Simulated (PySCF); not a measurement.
C4H9NSi3

The calculation's input:

```
{"job": {"kind": "nmr", "xc": "PBE0", "basis": "pcSseg-1"}, "charge": 0, "multiplicity": 1}
C      2.293492    -0.062628     1.283297
C      2.130435     0.234668     0.002949
Si     0.450191     0.474431    -0.808305
Si    -1.082325     1.901591     0.258869
Si    -2.205761    -0.117633     0.638752
C     -0.788243    -0.996269    -0.385660
C     -0.179497    -2.045618     0.337921
N      0.322678    -2.865952     0.965286
H      1.456647    -0.201612     1.948809
H      3.267554    -0.200053     1.726690
H      3.012980     0.356056    -0.613732
H      0.677442     0.486861    -2.264928
H     -1.772069     2.901261    -0.567977
H     -0.617894     2.658524     1.428831
H     -2.283305    -0.678111     1.989337
H     -3.498928    -0.405408     0.004598
H     -1.190393    -1.428079    -1.305185
```

Command:

```sh
OMP_NUM_THREADS=1 python probes_run.py task.json out
```

Geometry: GFN2-xTB.

Computed with PySCF, PBE0/pcSseg-1, SCF density, gas phase, non-relativistic.

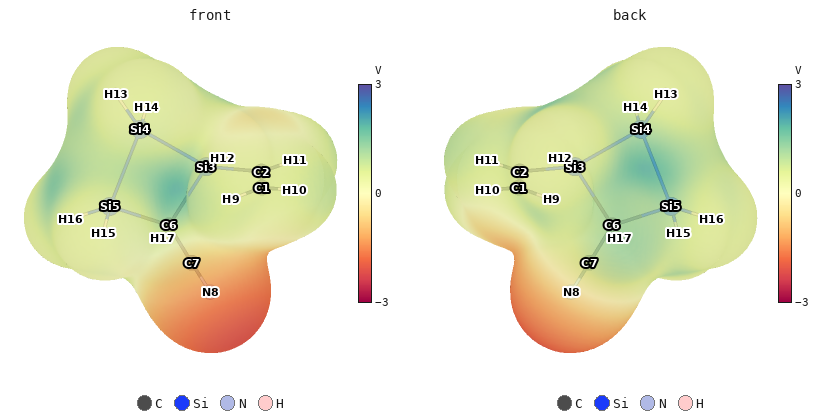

Figure 1. The molecular electrostatic potential painted on the density surface at 0.002 e/bohr³, seen from the front and from behind; red is negative and blue positive.

Question: Which sites attract a positive test charge, and which a negative one?

Answer: A positive charge is drawn to the negative regions and a negative charge to the positive ones. The most negative region (about −2.1 V) lies over N8, the most positive (about +1.8 V) over Si3, Si4 and Si5. N8 is a likely acceptor of a hydrogen bond.

Question: What dipole moment does the calculation give?

Answer: Its dipole moment is 4.01 D.

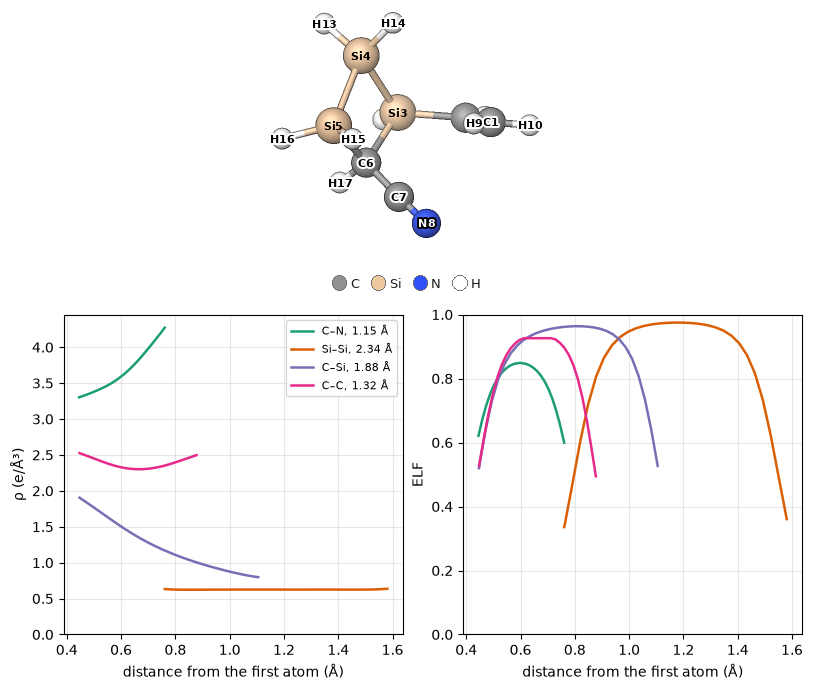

Figure 2. Total electron density and ELF along straight lines between neighbouring atoms. The curves leave out the atomic cores. The structure is drawn too.

Question: What can be read from the curves?

Answer: C–N (1.15 Å): the density is about 3.5 e/Å³ at the midpoint; the ELF peaks at about 0.85 between the atoms; a short, multiple covalent bond.
Si–Si (2.34 Å): ρ is about 0.63 e/Å³ halfway; the ELF peaks at about 1 between the atoms, as expected for localised, covalent bonding.
C–Si (1.88 Å): ρ at the midpoint is about 0.93 e/Å³; the ELF peaks at about 0.95 between the atoms, as expected for localised, covalent bonding.
C–C (1.32 Å): ρ is about 2.3 e/Å³ halfway; the ELF peaks at about 0.95 between the atoms (a short, multiple covalent bond).

Time and hardware: the PBE0/pcSseg-1 NMR shielding run behind this (17 atoms in its input) needed 83 s on one thread of Arm Neoverse N1, with a peak memory of 0.92 GiB. The host was shared, so the time is rough.
